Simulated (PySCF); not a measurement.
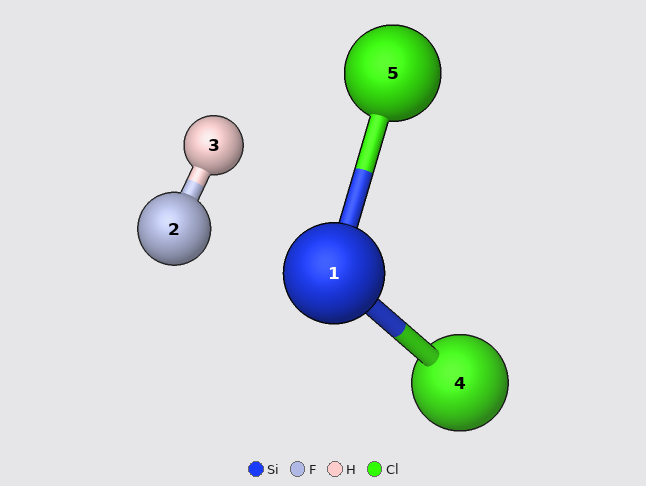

Atoms carry their numbers in the input. The computed structure is the end point of a PBE0-D4/def2-TZVP optimisation. No frequency run is at hand to confirm it as a minimum.

What is the geometry at Si1?

Si1 has 2 neighbours (Cl4 at 2.08, Cl5 at 2.13 Å); the arrangement is bent.

Run time: the PBE0-D4/def2-TZVP run behind this (5 atoms in its input) took 2.4 min on 4 threads of Arm Neoverse V1. The host was shared with other jobs, which can slow a run.
